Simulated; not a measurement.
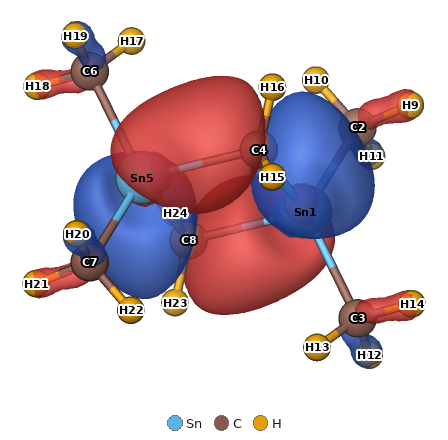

Figure 1: C6H16Sn2 (cyclo-(Me2SnCH2)2) (charge +1, doublet). The HOMO−1 (α) at ±0.08 Å⁻³ᐟ² (red and blue are the two phases), seen at a tilt.

Geometry: PBE-D4/def2-SVP; core potentials replace the inner electrons of Sn.

Method: UKS PBE0-D4/def2-TZVP.

The calculation's input:

```
crystal:
  periodic: [false, false, false]
  atoms:
    - {symbol: Sn, position_ang: [1.232080, 0.352072, -0.834523]}
    - {symbol: C, position_ang: [1.456560, 2.430865, -1.407898]}
    - {symbol: C, position_ang: [2.571103, -1.278547, -1.333301]}
    - {symbol: C, position_ang: [0.848607, 0.281664, 1.365758]}
    - {symbol: Sn, position_ang: [-1.228798, -0.351520, 0.839661]}
    - {symbol: C, position_ang: [-2.570429, 1.279472, 1.329966]}
    - {symbol: C, position_ang: [-1.459408, -2.430949, 1.408390]}
    - {symbol: C, position_ang: [-0.846092, -0.282902, -1.362496]}
    - {symbol: H, position_ang: [2.406740, 2.805926, -0.983835]}
    - {symbol: H, position_ang: [0.602285, 3.004573, -1.003706]}
    - {symbol: H, position_ang: [1.468697, 2.486280, -2.512489]}
    - {symbol: H, position_ang: [2.590654, -1.387462, -2.433728]}
    - {symbol: H, position_ang: [2.193984, -2.204412, -0.861249]}
    - {symbol: H, position_ang: [3.576304, -1.031036, -0.943645]}
    - {symbol: H, position_ang: [1.436764, -0.481776, 1.909966]}
    - {symbol: H, position_ang: [0.914237, 1.262296, 1.874652]}
    - {symbol: H, position_ang: [-2.165368, 2.213692, 0.899320]}
    - {symbol: H, position_ang: [-3.562685, 1.054433, 0.896313]}
    - {symbol: H, position_ang: [-2.630324, 1.358579, 2.431590]}
    - {symbol: H, position_ang: [-1.451534, -2.490543, 2.512790]}
    - {symbol: H, position_ang: [-2.420250, -2.796825, 1.000599]}
    - {symbol: H, position_ang: [-0.617504, -3.009792, 0.985990]}
    - {symbol: H, position_ang: [-0.910999, -1.263921, -1.870802]}
    - {symbol: H, position_ang: [-1.434614, 0.479833, -1.907333]}
basis:
  gaussian: {orbitals: def2-TZVP, initial_orbitals: start.molden}
total_charge: 1
magnetization: {spin_polarized: true, initial_magnetization: 1}
hamiltonian: {xc: pbe0, dispersion: d4}
scf: {omitted_lower_state_checks: [starts]}
output: {orbitals: {seedname: orbitals}}
```

Command:

```sh
dft run in.yaml --threads 2 --pin off --events-out ev --progress --plain --max-ram 32768MiB --backend cuda --devices 0, --max-vram 18GiB
```

> What is the character of this orbital?

By Hirshfeld shares it lies mainly on C4 (about 25 %), C8 (about 25 %), Sn1 (about 15 %) and Sn5 (about 15 %). Its energy is −11.94 eV.

Run time: the PBE0-D4/def2-TZVP single point behind this (24 atoms in its input) took 5.5 s on one NVIDIA H100 GPU, with 2 threads of AMD EPYC 7R13. The host and GPU were shared, so the time is rough. The program was a development build.
